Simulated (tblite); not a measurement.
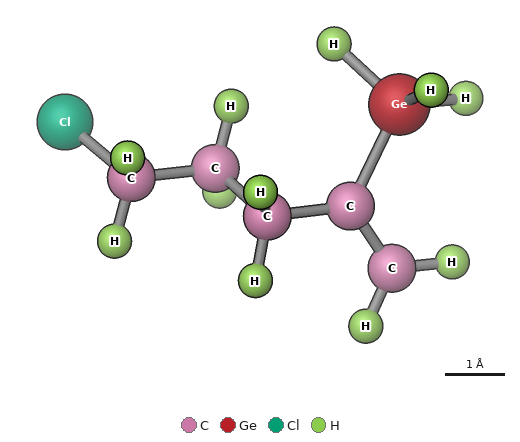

Fig. 1: The starting structure (ball-and-stick view, seen on its broad side). Sticks mark near contacts. Bond lengths as drawn: C–C 1.34 to 1.51 Å, C–Cl 1.76 Å, C–Ge 1.91 Å, C–H 1.08 to 1.12 Å and Ge–H 1.54 to 1.57 Å.

**C₅H₁₁ClGe: geometry relaxation**

- system: C₅H₁₁ClGe, SMILES C=[C]([GeH3])CCCCl
- method: GFN2-xTB geometry optimisation, gas phase (tblite 0.8.0)

It belongs to a series of runs on one base structure; here: H on C replaced by Cl.

Input:
```
{"job": {"kind": "relax", "xc": "GFN2-xTB", "basis": "xTB"}, "charge": 0, "multiplicity": 1}
C     -1.683500    -1.493500     0.570400
C     -1.122800    -0.492900    -0.121600
Ge    -2.063200     1.170900    -0.228100
C      0.218800    -0.670600    -0.769500
C      1.151600     0.319800    -0.163300
C      2.505200     0.155400    -0.815600
Cl     3.678900     1.305300    -0.175400
H     -1.174500    -2.439000     0.661300
H     -2.655200    -1.378600     1.048200
H     -2.809400     1.137900    -1.610000
H     -3.043800     1.395300     0.949700
H     -1.001400     2.290100    -0.249000
H      0.167200    -0.440300    -1.849800
H      0.500800    -1.735200    -0.608800
H      1.243600     0.111200     0.923300
H      0.798400     1.337400    -0.340300
H      2.401100     0.307500    -1.914300
H      2.879500    -0.874500    -0.583700
```

The first line tells a small driver script what to run in tblite; the rest is the geometry in Å.

Run on 1 CPU thread, shared host.

Launched with:
```bash
OMP_NUM_THREADS=1 python <driver script> task.json out
```

Log:
```
step      E/eV     max force
  0    -618.63497    1.409
  1    -618.74786    1.103
  2    -618.80837    0.643
  3    -618.85050    0.498
  4    -618.88072    0.455
  5    -618.89510    0.355
  6    -618.91315    0.418
  7    -618.92715    0.356
  8    -618.93693    0.306
  9    -618.94219    0.206
 10    -618.94624    0.185
 11    -618.94982    0.182
 12    -618.95227    0.128
 13    -618.95366    0.090
 14    -618.95469    0.084
 15    -618.95581    0.085
 16    -618.95710    0.099
 17    -618.95839    0.090
 18    -618.95956    0.091
 19    -618.96061    0.094
 20    -618.96162    0.083
 21    -618.96255    0.078
 22    -618.96329    0.056
 23    -618.96385    0.063
 24    -618.96434    0.067
 25    -618.96484    0.059
 26    -618.96538    0.050
 27    -618.96592    0.053
 28    -618.96640    0.046
 29    -618.96685    0.052
 30    -618.96733    0.045
 31    -618.96787    0.052
 32    -618.96840    0.057
 33    -618.96888    0.047
 34    -618.96937    0.052
 35    -618.97001    0.071
 36    -618.97081    0.075
 37    -618.97160    0.070
 38    -618.97218    0.059
 39    -618.97258    0.045
 40    -618.97291    0.050
 41    -618.97327    0.057
 42    -618.97367    0.043
 43    -618.97419    0.059
 44    -618.97489    0.074
 45    -618.97580    0.079
 46    -618.97681    0.090
 47    -618.97774    0.063
 48    -618.97862    0.069
 49    -618.97959    0.094
 50    -618.98073    0.104
 51    -618.98188    0.084
 52    -618.98282    0.060
 53    -618.98349    0.055
 54    -618.98404    0.059
 55    -618.98458    0.063
 56    -618.98506    0.061
 57    -618.98534    0.039
 58    -618.98558    0.041
 59    -618.98574    0.032
 60    -618.98603    0.037
 61    -618.98622    0.044
 62    -618.98655    0.036
 63    -618.98682    0.035
 64    -618.98711    0.036
 65    -618.98735    0.033
 66    -618.98757    0.034
 67    -618.98778    0.033
 68    -618.98801    0.033
 69    -618.98826    0.038
 70    -618.98850    0.039
 71    -618.98871    0.033
 72    -618.98888    0.032
 73    -618.98901    0.027
 74    -618.98912    0.025
 75    -618.98921    0.022
 76    -618.98930    0.022
 77    -618.98940    0.022
 78    -618.98950    0.024
 79    -618.98958    0.019
 80    -618.98964    0.019
 81    -618.98971    0.021
 82    -618.98982    0.028
 83    -618.99001    0.042
 84    -618.99023    0.042
 85    -618.99045    0.032
 86    -618.99063    0.030
 87    -618.99078    0.034
 88    -618.99090    0.024
 89    -618.99097    0.013
 90    -618.99100    0.013
 91    -618.99103    0.013
 92    -618.99106    0.017
 93    -618.99110    0.019
 94    -618.99115    0.014
 95    -618.99119    0.017
 96    -618.99123    0.021
 97    -618.99132    0.025
 98    -618.99149    0.037
 99    -618.99175    0.046
100    -618.99207    0.046
101    -618.99236    0.033
102    -618.99253    0.024
103    -618.99261    0.018
104    -618.99270    0.021
105    -618.99281    0.038
106    -618.99293    0.041
107    -618.99306    0.036
108    -618.99316    0.018
109    -618.99319    0.015
110    -618.99323    0.015
111    -618.99325    0.014
112    -618.99327    0.011
113    -618.99328    0.011
114    -618.99330    0.015
115    -618.99333    0.018
116    -618.99337    0.023
117    -618.99342    0.023
118    -618.99347    0.016
119    -618.99351    0.011
120    -618.99353    0.014
121    -618.99358    0.024
122    -618.99364    0.031
123    -618.99371    0.024
124    -618.99377    0.016
125    -618.99382    0.016
126    -618.99387    0.023
127    -618.99394    0.031
128    -618.99405    0.030
129    -618.99418    0.023
130    -618.99430    0.026
131    -618.99442    0.025
132    -618.99454    0.035
133    -618.99458    0.037
134    -618.99475    0.030
135    -618.99482    0.023
136    -618.99496    0.021
137    -618.99503    0.024
138    -618.99517    0.021
139    -618.99525    0.017
140    -618.99531    0.015
141    -618.99536    0.015
142    -618.99541    0.014
143    -618.99546    0.020
144    -618.99553    0.023
145    -618.99564    0.027
146    -618.99578    0.035
147    -618.99589    0.046
148    -618.99602    0.059
149    -618.99616    0.045
150    -618.99635    0.029
151    -618.99656    0.031
152    -618.99690    0.055
153    -618.99729    0.082
154    -618.99783    0.101
155    -618.99865    0.093
156    -618.99961    0.085
157    -618.99883    0.208
158    -619.00124    0.075
159    -619.00184    0.057
160    -619.00266    0.057
161    -619.00303    0.069
162    -619.00355    0.049
163    -619.00403    0.040
164    -619.00423    0.028
165    -619.00438    0.028
166    -619.00454    0.023
167    -619.00465    0.019
168    -619.00474    0.017
169    -619.00478    0.013
170    -619.00481    0.011
171    -619.00483    0.008
```

Trajectory as extended XYZ (Å, eV, eV/Å), 6 of the 172 frames kept, from step=0 to step=171:
```
18
Properties=species:S:1:pos:R:3:forces:R:3 step=0 energy=-618.63497
C    -1.6835   -1.4935    0.5704    0.2070   0.5440  -0.3250
C    -1.1228   -0.4929   -0.1216   -0.4800  -1.1940   0.5750
Ge   -2.0632    1.1709   -0.2281   -0.4720   0.9500  -0.4960
C     0.2188   -0.6706   -0.7695   -1.1590  -0.6460  -0.4080
C     1.1516    0.3198   -0.1633    1.0350   0.0560   0.8530
C     2.5052    0.1554   -0.8156    0.1400  -0.8320  -0.3430
Cl    3.6789    1.3053   -0.1754    0.2090   0.1800  -0.0010
H    -1.1745   -2.4390    0.6613   -0.1730  -0.1880   0.0920
H    -2.6552   -1.3786    1.0482    0.3820  -0.0910  -0.0860
H    -2.8094    1.1379   -1.6100    0.2730   0.2640   0.7870
H    -3.0438    1.3953    0.9497    0.4110  -0.1270  -0.6320
H    -1.0014    2.2901   -0.2490   -0.6830  -0.1580  -0.0330
H     0.1672   -0.4403   -1.8498   -0.1750  -0.3660   0.2790
H     0.5008   -1.7352   -0.6088    0.2580   0.6890  -0.2700
H     1.2436    0.1112    0.9233   -0.0680   0.3770  -0.4430
H     0.7984    1.3374   -0.3403    0.0250  -0.0990   0.2010
H     2.4011    0.3075   -1.9143    0.3360  -0.1180   0.6580
H     2.8795   -0.8745   -0.5837   -0.0650   0.7590  -0.4070
18
Properties=species:S:1:pos:R:3:forces:R:3 step=34 energy=-618.96937
C    -1.6891   -1.4810    0.6181    0.0080  -0.0100  -0.0040
C    -1.1430   -0.4954   -0.0786   -0.0150   0.0010  -0.0260
Ge   -2.1308    1.1853   -0.2766   -0.0300   0.0220  -0.0080
C     0.1789   -0.6532   -0.7706    0.0360   0.0130   0.0130
C     1.2310    0.2772   -0.1611    0.0190   0.0090   0.0240
C     2.5842    0.1040   -0.8271    0.0100   0.0200  -0.0170
Cl    3.7603    1.2800   -0.1688   -0.0270  -0.0390  -0.0030
H    -1.2195   -2.4467    0.7251    0.0320  -0.0300   0.0130
H    -2.6420   -1.3602    1.1084   -0.0020   0.0070   0.0290
H    -2.8573    1.2105   -1.5858    0.0330   0.0240  -0.0060
H    -3.1524    1.2977    0.8049   -0.0190  -0.0140   0.0010
H    -1.2718    2.4071   -0.2267    0.0100   0.0010  -0.0200
H     0.0635   -0.4156   -1.8327   -0.0070   0.0020   0.0110
H     0.5216   -1.6875   -0.6851   -0.0120  -0.0180  -0.0330
H     1.3224    0.0630    0.9047   -0.0070   0.0250   0.0450
H     0.9123    1.3159   -0.2754   -0.0230  -0.0090   0.0200
H     2.5220    0.2931   -1.8981    0.0140  -0.0040  -0.0400
H     3.0009   -0.8879   -0.6511   -0.0190   0.0010   0.0010
18
Properties=species:S:1:pos:R:3:forces:R:3 step=68 energy=-618.98801
C    -1.5719   -1.4239    0.7557   -0.0020   0.0130   0.0120
C    -1.1543   -0.4681   -0.0612    0.0170   0.0260   0.0110
Ge   -2.2060    1.1606   -0.3433   -0.0020  -0.0250  -0.0220
C     0.1401   -0.5864   -0.8120    0.0030  -0.0040  -0.0050
C     1.2346    0.2477   -0.1385    0.0160  -0.0100  -0.0070
C     2.5631    0.0647   -0.8507    0.0170   0.0100  -0.0100
Cl    3.8281    1.0834   -0.1074   -0.0120  -0.0010   0.0140
H    -1.0141   -2.3359    0.9134   -0.0040   0.0030  -0.0170
H    -2.4937   -1.3307    1.3074   -0.0090   0.0080   0.0060
H    -2.6476    1.2383   -1.7724    0.0140   0.0160   0.0070
H    -3.4200    1.1712    0.5235   -0.0070  -0.0190   0.0110
H    -1.4283    2.4079   -0.0676    0.0110  -0.0070  -0.0040
H     0.0036   -0.2277   -1.8365   -0.0100  -0.0060  -0.0110
H     0.4568   -1.6312   -0.8558    0.0000  -0.0150   0.0130
H     1.3388   -0.0604    0.9036   -0.0230   0.0110   0.0090
H     0.9504    1.3028   -0.1557    0.0060  -0.0090   0.0130
H     2.5009    0.3604   -1.8977   -0.0150   0.0080  -0.0160
H     2.9107   -0.9664   -0.7812    0.0000   0.0020  -0.0060
18
Properties=species:S:1:pos:R:3:forces:R:3 step=103 energy=-618.99261
C    -1.5897   -1.4010    0.8010    0.0020  -0.0040   0.0010
C    -1.1516   -0.4788   -0.0432    0.0090   0.0080  -0.0040
Ge   -2.1790    1.1559   -0.3643    0.0150   0.0090   0.0050
C     0.1438   -0.6350   -0.7850    0.0040   0.0070  -0.0020
C     1.2364    0.2208   -0.1364   -0.0040   0.0050  -0.0020
C     2.5439    0.1087   -0.9006   -0.0140   0.0000  -0.0020
Cl    3.8246    1.0608   -0.0994   -0.0020   0.0020   0.0020
H    -1.0487   -2.3165    0.9901    0.0040  -0.0120  -0.0050
H    -2.5145   -1.2748    1.3416    0.0000   0.0000   0.0020
H    -2.4517    1.3174   -1.8265   -0.0030   0.0010  -0.0090
H    -3.4767    1.1066    0.3685   -0.0180  -0.0030   0.0000
H    -1.4533    2.3894    0.0697    0.0070   0.0050   0.0030
H     0.0113   -0.3101   -1.8215   -0.0090  -0.0140  -0.0050
H     0.4544   -1.6830   -0.7911    0.0030   0.0090   0.0100
H     1.3825   -0.1008    0.8968    0.0100  -0.0070  -0.0110
H     0.9162    1.2657   -0.1222   -0.0060   0.0030   0.0160
H     2.4467    0.5029   -1.9123    0.0010  -0.0050  -0.0110
H     2.8966   -0.9220   -0.9415    0.0010  -0.0050   0.0150
18
Properties=species:S:1:pos:R:3:forces:R:3 step=137 energy=-618.99503
C    -1.6345   -1.4205    0.7960   -0.0060  -0.0050  -0.0120
C    -1.1524   -0.4983   -0.0234    0.0150  -0.0090   0.0000
Ge   -2.1161    1.1757   -0.3445   -0.0160   0.0040   0.0110
C     0.1488   -0.6839   -0.7458    0.0220   0.0080  -0.0060
C     1.2300    0.2117   -0.1351    0.0100   0.0080   0.0000
C     2.5175    0.1374   -0.9366   -0.0050  -0.0050   0.0020
Cl    3.7598    1.2080   -0.2299    0.0040  -0.0010   0.0050
H    -1.1229   -2.3542    0.9785   -0.0050  -0.0070   0.0040
H    -2.5683   -1.2787    1.3164   -0.0050   0.0030   0.0130
H    -2.2127    1.4336   -1.8151   -0.0040   0.0050  -0.0100
H    -3.4930    1.0993    0.2263    0.0010   0.0040  -0.0030
H    -1.4405    2.3694    0.2538   -0.0030  -0.0120   0.0080
H     0.0178   -0.4116   -1.7978   -0.0060  -0.0060  -0.0020
H     0.4685   -1.7281   -0.6998   -0.0100   0.0050   0.0030
H     1.4168   -0.0976    0.8953    0.0060   0.0090  -0.0060
H     0.8749    1.2457   -0.1165    0.0040   0.0000  -0.0150
H     2.3651    0.4693   -1.9642    0.0020  -0.0040   0.0090
H     2.9326   -0.8709   -0.9338   -0.0040   0.0030   0.0000
18
Properties=species:S:1:pos:R:3:forces:R:3 step=171 energy=-619.00483
C    -1.7019   -1.4966    0.7137    0.0040   0.0000  -0.0010
C    -1.1503   -0.5369   -0.0141    0.0030   0.0000   0.0050
Ge   -2.0382    1.1979   -0.2168   -0.0040   0.0040   0.0020
C     0.1631   -0.7253   -0.7132    0.0000  -0.0020   0.0020
C     1.1827    0.3169   -0.2499   -0.0010  -0.0020   0.0000
C     2.5208    0.1166   -0.9377   -0.0020  -0.0030  -0.0030
Cl    3.6942    1.3557   -0.4107   -0.0060   0.0030   0.0030
H    -1.2367   -2.4625    0.8473    0.0000  -0.0010   0.0000
H    -2.6504   -1.3540    1.2075    0.0020   0.0020  -0.0040
H    -1.9199    1.6871   -1.6263   -0.0020   0.0000   0.0000
H    -3.4849    1.0817    0.1349    0.0050   0.0000  -0.0040
H    -1.4439    2.2506    0.6643   -0.0020  -0.0010   0.0010
H     0.0085   -0.6145   -1.7913    0.0010   0.0020   0.0010
H     0.5490   -1.7313   -0.5290    0.0000  -0.0010   0.0020
H     1.3108    0.2442    0.8319    0.0020  -0.0010   0.0060
H     0.8043    1.3176   -0.4789   -0.0030   0.0070  -0.0010
H     2.4284    0.2109   -2.0198    0.0060  -0.0020  -0.0040
H     2.9556   -0.8517   -0.6885   -0.0030  -0.0050  -0.0040
```

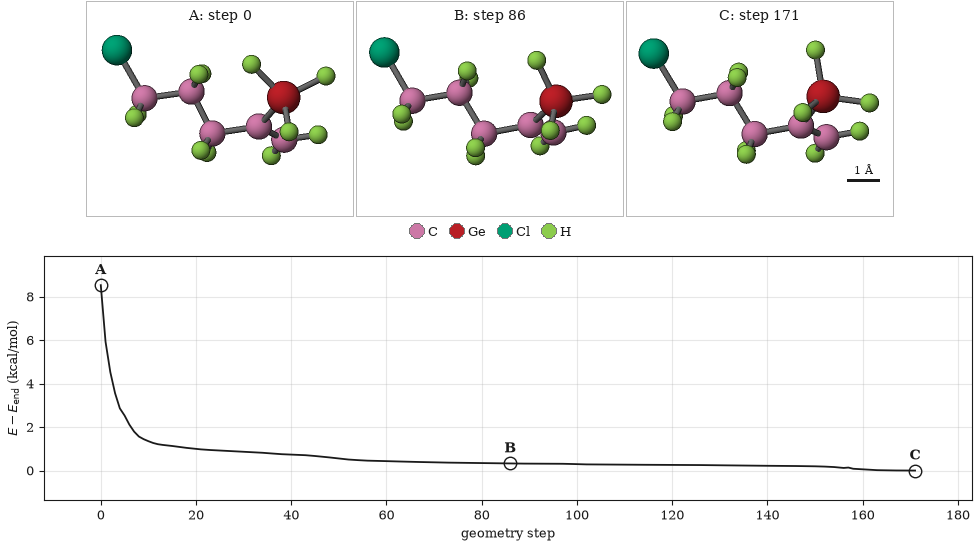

Fig. 2: Frames of the relaxation (ball-and-stick view, seen at a tilt) above the curves, on which the letters mark them (steps are counted from 0).

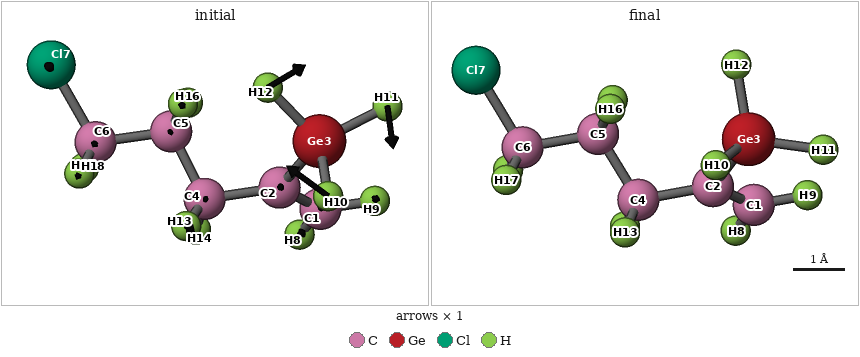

Fig. 3: Before (left) and after (right) the relaxation, at one scale (ball-and-stick view, seen at a tilt). The black arrows give the displacements, at true length. Over 171 geometry steps the energy falls by 8.53 kcal/mol. The largest force component goes from 1.2 to 0.007 eV/Å. The largest move after the best rigid fit is that of H10, 1.04 Å. Largest moves by element: H 1.04 Å, Cl 0.24 Å, C 0.14 Å, Ge 0.04 Å. Distances before and after: Ge3–H10 1.571 → 1.497 Å, Ge3–H11 1.549 → 1.493 Å, Ge3–H12 1.543 → 1.496 Å, C2–Ge3 1.914 → 1.959 Å. Among the angles that change: C2–Ge3–H12 107.0° → 112.5°, C2–Ge3–H10 105.3° → 110.5°, C5–C4–H14 114.7° → 109.9°. (Atoms are counted from 1 in the order of the input.)

Summary:

- outcome: converged
- total energy: −619.0048 eV
- wall time: 1.1 s
- peak memory: 0.18 GiB

Hardware: one thread of Intel Xeon 6975P-C. The machine was shared with other jobs.
